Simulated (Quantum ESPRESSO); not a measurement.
# Grüneisen parameters and expansion of MgI2 (P-3m1), part 5 of 9

Aim: how the vibrations of MgI2 shift with volume, and the expansion that follows.

Quantum ESPRESSO 7.5; DFT PBEsol, scalar-relativistic, plane waves, GBRV ultrasoft pseudopotentials.

So far. Step 4 (Ground state at this cell): On a basis chosen for the relaxed cell the pressure is 0 GPa, small enough for phonons. Step 5 (Born charges and dielectric tensor): The Born charges sum to zero within 0.061 e; the rest is removed before use. Acoustic frequencies in this log differ from zero by the error of the sum rule, which ph.x does not impose. This version of ph.x has a suspected fault in its gradient-corrected response, so the tensors carry some doubt.

The database entry behind the starting cell has ideal inner coordinates that were not refined, so it need not match the best structure at ambient conditions.

**6. A displaced supercell**

System of this step: MgI2. The cell holds 24 atoms: 8 Mg and 16 I. Its edges and angles: a = 8.260 Å, b = 8.260 Å, c = 14.019 Å, α = 90.0°, β = 90.0°, γ = 120.0°. It derives from MgI2, repeated 2×2×2.

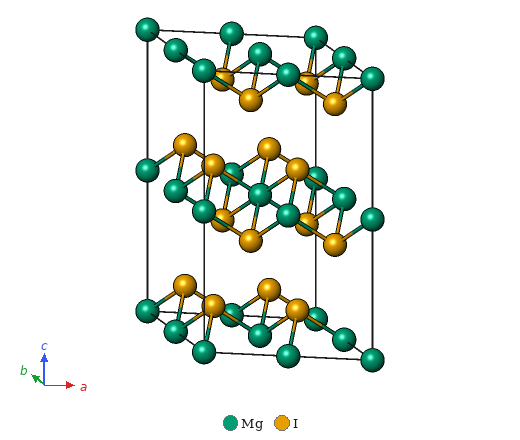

The cell of this step (magnesium teal, iodine orange). Bonds to atoms that aren't drawn are left out. Some periodic images of atoms are drawn too.

The input, disp-00002.in:

```
&CONTROL
  calculation = 'scf'
  prefix      = 'x'
  outdir      = './tmp'
  pseudo_dir  = './pseudo'
  tprnfor     = .true.
  disk_io     = 'none'
/
&SYSTEM
  ibrav       = 0
  nat         = 24
  ntyp        = 2
  ecutwfc     = 45.0
  ecutrho     = 270.0
  occupations = 'fixed'
  nbnd        = 98
/
&ELECTRONS
  conv_thr         = 1.0d-11
  mixing_beta      = 0.7
  electron_maxstep = 100
/
ATOMIC_SPECIES
 Mg     24.3050  Mg.upf
 I     126.9045  I.upf
CELL_PARAMETERS angstrom
     8.260385354    0.000000000    0.000000000
    -4.130192677    7.153703562    0.000000000
     0.000000000    0.000000000   14.019484516
ATOMIC_POSITIONS crystal
 Mg     0.000000000   0.000000000   0.000000000
 Mg     0.500000000   0.000000000   0.000000000
 Mg     0.000000000   0.500000000   0.000000000
 Mg     0.500000000   0.500000000   0.000000000
 Mg     0.000000000   0.000000000   0.500000000
 Mg     0.500000000   0.000000000   0.500000000
 Mg     0.000000000   0.500000000   0.500000000
 Mg     0.500000000   0.500000000   0.500000000
 I      0.167895767   0.333333333   0.120251736
 I      0.666666667   0.333333333   0.119022635
 I      0.166666667   0.833333333   0.119022635
 I      0.666666667   0.833333333   0.119022635
 I      0.166666667   0.333333333   0.619022635
 I      0.666666667   0.333333333   0.619022635
 I      0.166666667   0.833333333   0.619022635
 I      0.666666667   0.833333333   0.619022635
 I      0.333333333   0.166666667   0.380977365
 I      0.833333333   0.166666667   0.380977365
 I      0.333333333   0.666666667   0.380977365
 I      0.833333333   0.666666667   0.380977365
 I      0.333333333   0.166666667   0.880977365
 I      0.833333333   0.166666667   0.880977365
 I      0.333333333   0.666666667   0.880977365
 I      0.833333333   0.666666667   0.880977365
K_POINTS automatic
 3 3 1 0 0 0
```

Launch:

```
OMP_NUM_THREADS=1 mpirun -n 2 pw.x -nk 2 -in disp-00002.in > disp-00002.out
```

Output:

```text
[banner, memory and clock lines left out]
Program PWSCF v.7.5

     G-vector sticks info

     bravais-lattice index     =            0
     lattice parameter (alat)  =      15.6099  a.u.
     unit-cell volume          =    5590.6190 (a.u.)^3
     number of atoms/cell      =           24
     number of atomic types    =            2
     number of electrons       =       192.00
     number of Kohn-Sham states=           98
     kinetic-energy cutoff     =      45.0000  Ry
     charge density cutoff     =     270.0000  Ry
     scf convergence threshold =      1.0E-11
     mixing beta               =       0.7000
     number of iterations used =            8  plain     mixing
     Exchange-correlation= SLA  PW   PSX  PSC
                           (   1   4  10   8   0   0   0)

     celldm(1)=  15.609866  celldm(2)=   0.000000  celldm(3)=   0.000000
     celldm(4)=   0.000000  celldm(5)=   0.000000  celldm(6)=   0.000000

     crystal axes: (cart. coord. in units of alat)
               a(1) = (   1.000000   0.000000   0.000000 )
               a(2) = (  -0.500000   0.866025   0.000000 )
               a(3) = (   0.000000   0.000000   1.697195 )

     reciprocal axes: (cart. coord. in units 2 pi/alat)
               b(1) = (  1.000000  0.577350 -0.000000 )
               b(2) = (  0.000000  1.154701  0.000000 )
               b(3) = (  0.000000 -0.000000  0.589207 )

     PseudoPot. # 1 for Mg read from file:
     ./pseudo/Mg.upf
     Pseudo is Ultrasoft, Zval = 10.0
     Using radial grid of  821 points,  7 beta functions with:
                l(1) =   0
                l(2) =   0
                l(3) =   0
                l(4) =   1
                l(5) =   1
                l(6) =   2
                l(7) =   2
     Q(r) pseudized with  8 coefficients,  rinner =    1.200   1.200   1.200
                                                       1.200   1.200

     PseudoPot. # 2 for I  read from file:
     ./pseudo/I.upf
     Pseudo is Ultrasoft + core correction, Zval =  7.0
     Using radial grid of  893 points,  6 beta functions with:
                l(1) =   0
                l(2) =   0
                l(3) =   1
                l(4) =   1
                l(5) =   2
                l(6) =   2
     Q(r) pseudized with  8 coefficients,  rinner =    1.500   1.500   1.500
                                                       1.500   1.500

     atomic species   valence    mass     pseudopotential
     Mg               10.00    24.30500     Mg( 1.00)
     I                 7.00   126.90450     I ( 1.00)

     No symmetry found

   Cartesian axes

     site n.     atom                  positions (alat units)
         1        Mg     tau(   1) = (   0.0000000   0.0000000   0.0000000  )
         2        Mg     tau(   2) = (   0.5000000   0.0000000   0.0000000  )
         3        Mg     tau(   3) = (  -0.2500000   0.4330127   0.0000000  )
         4        Mg     tau(   4) = (   0.2500000   0.4330127   0.0000000  )
         5        Mg     tau(   5) = (   0.0000000   0.0000000   0.8485975  )
         6        Mg     tau(   6) = (   0.5000000   0.0000000   0.8485975  )
         7        Mg     tau(   7) = (  -0.2500000   0.4330127   0.8485975  )
         8        Mg     tau(   8) = (   0.2500000   0.4330127   0.8485975  )
         9        I      tau(   9) = (   0.0012291   0.2886751   0.2040906  )
        10        I      tau(  10) = (   0.5000000   0.2886751   0.2020046  )
        11        I      tau(  11) = (  -0.2500000   0.7216878   0.2020046  )
        12        I      tau(  12) = (   0.2500000   0.7216878   0.2020046  )
        13        I      tau(  13) = (   0.0000000   0.2886751   1.0506021  )
        14        I      tau(  14) = (   0.5000000   0.2886751   1.0506021  )
        15        I      tau(  15) = (  -0.2500000   0.7216878   1.0506021  )
        16        I      tau(  16) = (   0.2500000   0.7216878   1.0506021  )
        17        I      tau(  17) = (   0.2500000   0.1443376   0.6465929  )
        18        I      tau(  18) = (   0.7500000   0.1443376   0.6465929  )
        19        I      tau(  19) = (  -0.0000000   0.5773503   0.6465929  )
        20        I      tau(  20) = (   0.5000000   0.5773503   0.6465929  )
        21        I      tau(  21) = (   0.2500000   0.1443376   1.4951904  )
        22        I      tau(  22) = (   0.7500000   0.1443376   1.4951904  )
        23        I      tau(  23) = (  -0.0000000   0.5773503   1.4951904  )
        24        I      tau(  24) = (   0.5000000   0.5773503   1.4951904  )

     number of k points=     5
                       cart. coord. in units 2pi/alat
        k(    1) = (   0.0000000   0.0000000   0.0000000), wk =   0.2222222
        k(    2) = (   0.0000000   0.3849002   0.0000000), wk =   0.4444444
        k(    3) = (   0.3333333   0.5773503   0.0000000), wk =   0.4444444
        k(    4) = (  -0.3333333   0.1924501   0.0000000), wk =   0.4444444
        k(    5) = (   0.3333333   0.1924501   0.0000000), wk =   0.4444444

     Dense  grid:   418897 G-vectors     FFT dimensions: (  81,  81, 144)

     Smooth grid:   228065 G-vectors     FFT dimensions: (  72,  72, 120)

     Check: negative core charge=   -0.000002

     Initial potential from superposition of free atoms

     starting charge     189.5966, renormalised to     192.0000
     Starting wfcs are  104 randomized atomic wfcs

     per-process dynamical memory:   548.9 Mb

     Self-consistent Calculation

     iteration #  1     ecut=    45.00 Ry     beta= 0.70
     Davidson diagonalization with overlap
     ethr =  1.00E-02,  avg # of iterations =  3.0

     Threshold (ethr) on eigenvalues was too large:
     Diagonalizing with lowered threshold

     Davidson diagonalization with overlap
     ethr =  3.01E-04,  avg # of iterations =  2.4

     total energy              =   -2044.74471701 Ry
     estimated scf accuracy    <       0.52386668 Ry

     iteration #  2     ecut=    45.00 Ry     beta= 0.70
     Davidson diagonalization with overlap
     ethr =  2.73E-04,  avg # of iterations =  2.0

     total energy              =   -2044.85925469 Ry
     estimated scf accuracy    <       0.05125458 Ry

     iteration #  3     ecut=    45.00 Ry     beta= 0.70
     Davidson diagonalization with overlap
     ethr =  2.67E-05,  avg # of iterations =  9.2

     total energy              =   -2044.86571619 Ry
     estimated scf accuracy    <       0.01032526 Ry

     iteration #  4     ecut=    45.00 Ry     beta= 0.70
     Davidson diagonalization with overlap
     c_bands:  1 eigenvalues not converged
     ethr =  5.38E-06,  avg # of iterations = 13.6

     total energy              =   -2044.86840368 Ry
     estimated scf accuracy    <       0.00312639 Ry

     iteration #  5     ecut=    45.00 Ry     beta= 0.70
     Davidson diagonalization with overlap
     c_bands:  1 eigenvalues not converged
     ethr =  1.63E-06,  avg # of iterations =  5.6

     total energy              =   -2044.86900371 Ry
     estimated scf accuracy    <       0.00006423 Ry

     iteration #  6     ecut=    45.00 Ry     beta= 0.70
     Davidson diagonalization with overlap
     ethr =  3.35E-08,  avg # of iterations =  5.0

     total energy              =   -2044.86903374 Ry
     estimated scf accuracy    <       0.00010761 Ry

     iteration #  7     ecut=    45.00 Ry     beta= 0.70
     Davidson diagonalization with overlap
     ethr =  3.35E-08,  avg # of iterations =  2.0

     total energy              =   -2044.86905151 Ry
     estimated scf accuracy    <       0.00000080 Ry

     iteration #  8     ecut=    45.00 Ry     beta= 0.70
     Davidson diagonalization with overlap
     ethr =  4.18E-10,  avg # of iterations =  6.0

     total energy              =   -2044.86905249 Ry
     estimated scf accuracy    <       0.00000043 Ry

     iteration #  9     ecut=    45.00 Ry     beta= 0.70
     Davidson diagonalization with overlap
     ethr =  2.22E-10,  avg # of iterations =  2.0

     total energy              =   -2044.86905250 Ry
     estimated scf accuracy    <       0.00000010 Ry

     iteration # 10     ecut=    45.00 Ry     beta= 0.70
     Davidson diagonalization with overlap
     ethr =  5.38E-11,  avg # of iterations =  2.2

     total energy              =   -2044.86905252 Ry
     estimated scf accuracy    <          3.8E-09 Ry

     iteration # 11     ecut=    45.00 Ry     beta= 0.70
     Davidson diagonalization with overlap
     ethr =  1.97E-12,  avg # of iterations =  3.0

     total energy              =   -2044.86905252 Ry
     estimated scf accuracy    <          2.9E-10 Ry

     iteration # 12     ecut=    45.00 Ry     beta= 0.70
     Davidson diagonalization with overlap
     ethr =  1.50E-13,  avg # of iterations =  4.2

     total energy              =   -2044.86905252 Ry
     estimated scf accuracy    <          8.7E-11 Ry

     iteration # 13     ecut=    45.00 Ry     beta= 0.70
     Davidson diagonalization with overlap
     ethr =  1.00E-13,  avg # of iterations =  2.0

     End of self-consistent calculation

          k = 0.0000 0.0000 0.0000 ( 28545 PWs)   bands (ev):

   -71.8039 -71.7994 -71.7972 -71.7960 -71.7960 -71.7959 -71.7954 -71.7949
   -38.7587 -38.7584 -38.7566 -38.7542 -38.7541 -38.7522 -38.7519 -38.7518
   -38.7513 -38.7512 -38.7511 -38.7505 -38.7504 -38.7503 -38.7501 -38.7499
   -38.7499 -38.7497 -38.7496 -38.7491 -38.7489 -38.7488 -38.7484 -38.7477
    -9.0803  -8.9588  -8.5573  -8.3983  -8.3525  -8.3520  -8.3476  -8.3054
    -8.3050  -8.2992  -8.1999  -8.1994  -8.1956  -8.1537  -8.1533  -8.1482
    -0.6955  -0.6924  -0.6917  -0.6167  -0.6137  -0.6124  -0.5070  -0.1842
    -0.1833  -0.1832   0.1305   0.1319   0.1320   0.2327   1.1982   1.1989
     1.2003   1.6183   1.6870   1.6902   1.6908   1.8224   1.8266   1.8271
     1.8347   1.8363   1.8387   2.1335   2.1346   2.1378   2.2189   2.2193
     2.2200   2.3847   2.3852   2.3860   2.5774   2.5787   2.5798   2.6370
     2.6372   2.7141   2.7142   2.9198   2.9211   2.9456   2.9999   3.0017
     6.5495   6.6907

          k = 0.0000 0.3849 0.0000 ( 28499 PWs)   bands (ev):

   -71.8039 -71.7994 -71.7972 -71.7960 -71.7960 -71.7959 -71.7954 -71.7949
   -38.7586 -38.7583 -38.7566 -38.7542 -38.7541 -38.7522 -38.7519 -38.7518
   -38.7511 -38.7510 -38.7509 -38.7506 -38.7505 -38.7503 -38.7501 -38.7501
   -38.7499 -38.7497 -38.7496 -38.7490 -38.7489 -38.7488 -38.7484 -38.7477
[...]
6.9650   7.0821

          k = 0.3333 0.5774 0.0000 ( 28452 PWs)   bands (ev):

[...]
6.9705   7.7133

          k =-0.3333 0.1925 0.0000 ( 28499 PWs)   bands (ev):

[...]
6.9644   7.0820

          k = 0.3333 0.1925 0.0000 ( 28499 PWs)   bands (ev):

[...]
-8.9353  -8.8227  -8.5904  -8.5080  -8.4631  -8.3693  -8.3663  -8.3213
    -8.3187  -8.3141  -8.2730  -8.1898  -8.1879  -8.1791  -8.1386  -8.1359
    -0.4287  -0.4249  -0.3768  -0.3723  -0.3159  -0.2340  -0.1760   0.0573
     0.0583   0.2314   0.2697   0.3345   0.3359   0.4008   1.0265   1.0292
     1.0767   1.0848   1.0887   1.3554   1.3748   1.3771   1.4920   1.4933
     1.6041   1.7412   1.8730   1.9749   1.9769   2.0022   2.1059   2.1117
     2.1546   2.2572   2.2671   2.2704   2.2837   2.2853   2.3218   2.4261
     2.4314   2.4326   2.5226   2.5412   2.7008   2.8044   2.8737   2.9327
     6.9655   7.0822

     highest occupied, lowest unoccupied level (ev):     3.0017    6.5495

!    total energy              =   -2044.86905252 Ry
     estimated scf accuracy    <          5.0E-12 Ry

     The total energy is the sum of the following terms:
     one-electron contribution =   -1077.62649948 Ry
     hartree contribution      =     568.09212546 Ry
     xc contribution           =    -899.63070942 Ry
     ewald contribution        =    -635.70396908 Ry

     convergence has been achieved in  13 iterations

     Forces acting on atoms (cartesian axes, Ry/au):

     atom    1 type  1   force =     0.00005400    0.00054134    0.00063035
     atom    2 type  1   force =    -0.00003375    0.00000009    0.00019318
     atom    3 type  1   force =     0.00069280   -0.00036829    0.00083895
     atom    4 type  1   force =    -0.00023490   -0.00016619    0.00041168
     atom    5 type  1   force =     0.00000362    0.00000756   -0.00003785
     atom    6 type  1   force =    -0.00000624   -0.00000011   -0.00004458
     atom    7 type  1   force =     0.00000642   -0.00000154   -0.00003569
     atom    8 type  1   force =    -0.00000692   -0.00000597   -0.00003983
     atom    9 type  2   force =    -0.00112475   -0.00000571   -0.00242837
     atom   10 type  2   force =     0.00037431    0.00000915   -0.00010774
     atom   11 type  2   force =     0.00006703   -0.00017746   -0.00011173
     atom   12 type  2   force =     0.00008279    0.00016833   -0.00010287
     atom   13 type  2   force =     0.00000049   -0.00000004    0.00001254
     atom   14 type  2   force =     0.00000270    0.00000540    0.00002239
     atom   15 type  2   force =    -0.00000621   -0.00000524    0.00001984
     atom   16 type  2   force =     0.00000326   -0.00000044    0.00002517
     atom   17 type  2   force =     0.00003127   -0.00001737    0.00005670
     atom   18 type  2   force =    -0.00001012   -0.00000634    0.00003158
     atom   19 type  2   force =     0.00000103    0.00002374    0.00004417
     atom   20 type  2   force =    -0.00000109   -0.00000011    0.00001821
     atom   21 type  2   force =    -0.00013480    0.00005457    0.00009523
     atom   22 type  2   force =     0.00027510    0.00018172    0.00033190
     atom   23 type  2   force =    -0.00003995   -0.00023696    0.00021447
     atom   24 type  2   force =     0.00000392   -0.00000013   -0.00003770

     Total force =     0.003175     Total SCF correction =     0.000007
     Message from routine punch:
     Nothing written, as per user request (disk_io='none')
```

It took 9.1 min on 2 MPI ranks of Arm Neoverse V1, shared host; 18 min of CPU time.

A gap read on the k-mesh alone can miss the band edges.

This step gave:

- gap on the k-mesh: 3.548 eV

Force by atom:

```csv
atom,x (eV/Å),y (eV/Å),z (eV/Å),size
Mg1,0.0014,0.0139,0.0162,0.0214
Mg2,-0.0009,0.0000,0.0050,0.0050
Mg3,0.0178,-0.0095,0.0216,0.0295
Mg4,-0.0060,-0.0043,0.0106,0.0129
Mg5,0.0001,0.0002,-0.0010,0.0010
Mg6,-0.0002,0.0000,-0.0011,0.0012
Mg7,0.0002,0.0000,-0.0009,0.0009
Mg8,-0.0002,-0.0001,-0.0010,0.0010
I9,-0.0289,-0.0001,-0.0624,0.0688
I10,0.0096,0.0002,-0.0028,0.0100
I11,0.0017,-0.0046,-0.0029,0.0057
I12,0.0021,0.0043,-0.0026,0.0055
I13,0.0000,0.0000,0.0003,0.0003
I14,0.0001,0.0001,0.0006,0.0006
I15,-0.0002,-0.0001,0.0005,0.0006
I16,0.0001,0.0000,0.0006,0.0007
I17,0.0008,-0.0004,0.0015,0.0017
I18,-0.0003,-0.0002,0.0008,0.0009
I19,0.0000,0.0006,0.0011,0.0013
I20,0.0000,0.0000,0.0005,0.0005
I21,-0.0035,0.0014,0.0024,0.0045
I22,0.0071,0.0047,0.0085,0.0120
I23,-0.0010,-0.0061,0.0055,0.0083
I24,0.0001,0.0000,-0.0010,0.0010
```

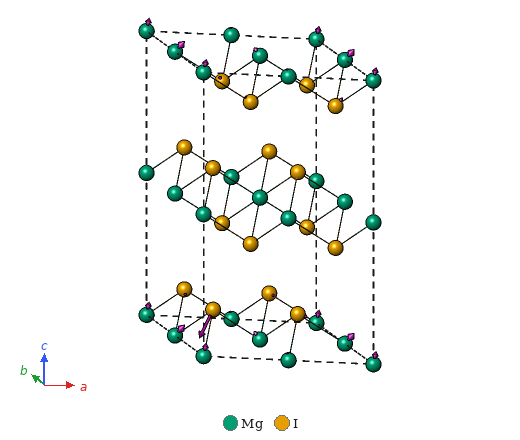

Force as arrows, the longest 0.0688 eV/Å. Bonds to atoms that aren't drawn are left out. Some periodic images of atoms are drawn too.

**7. A displaced supercell**

One atom (for the harmonic constants) or a pair of atoms (for the cubic ones) is moved by a few hundredths of an ångström; the forces on all atoms give a column of force constants. The threshold is tight because the forces are small.

disp-00001.in, as its differences from disp-00002.in of step 6:

```diff
@@ -30,3 +30,3 @@
 ATOMIC_POSITIONS crystal
- Mg     0.000000000   0.000000000   0.000000000
+ Mg     0.001229101   0.000000000   0.001229101
  Mg     0.500000000   0.000000000   0.000000000
@@ -38,3 +38,3 @@
  Mg     0.500000000   0.500000000   0.500000000
- I      0.167895767   0.333333333   0.120251736
+ I      0.166666667   0.333333333   0.119022635
  I      0.666666667   0.333333333   0.119022635
```

Launch:

```
OMP_NUM_THREADS=1 mpirun -n 2 pw.x -nk 2 -in disp-00001.in > disp-00001.out
```

Output:

```text
[banner, memory and clock lines left out]
Program PWSCF v.7.5

     G-vector sticks info

     bravais-lattice index     =            0
     lattice parameter (alat)  =      15.6099  a.u.
     unit-cell volume          =    5590.6190 (a.u.)^3
     number of atoms/cell      =           24
     number of atomic types    =            2
     number of electrons       =       192.00
     number of Kohn-Sham states=           98
     kinetic-energy cutoff     =      45.0000  Ry
[...]
atom    1 type  1   force =    -0.00142916    0.00000086   -0.00247475
     atom    2 type  1   force =     0.00040805    0.00032429   -0.00058551
     atom    3 type  1   force =    -0.00027819   -0.00039624   -0.00075110
[...]
atom   23 type  2   force =    -0.00003498    0.00000005    0.00019573
     atom   24 type  2   force =     0.00005408    0.00043365    0.00063252

     Total force =     0.003769     Total SCF correction =     0.000005
     Message from routine punch:
     Nothing written, as per user request (disk_io='none')
[key lines of the parts left out:]
!    total energy              =   -2044.86904916 Ry
convergence has been achieved in  13 iterations
```

Run time: 9.1 min. Hardware: 2 MPI ranks; 18 min of CPU time.

At this level the gap is 3.55 eV on the k-mesh of the self-consistent run, which can miss the band edges.

(Part 5 of 9 ends here.)

[Logs are printed without paths, hosts, clocks, repeated set-up lines and the standing remarks that a program may print on its own settings, such as how far it seeks lower states.]

[Hosts, paths, dates, database ids (printed as entryN), source tags and the programs' standing remarks are cut or masked in the printed files.]

[A step with changed settings may run another functional than the one named; its input shows which.]

[Of the runs on displaced cells, only some may be shown.]
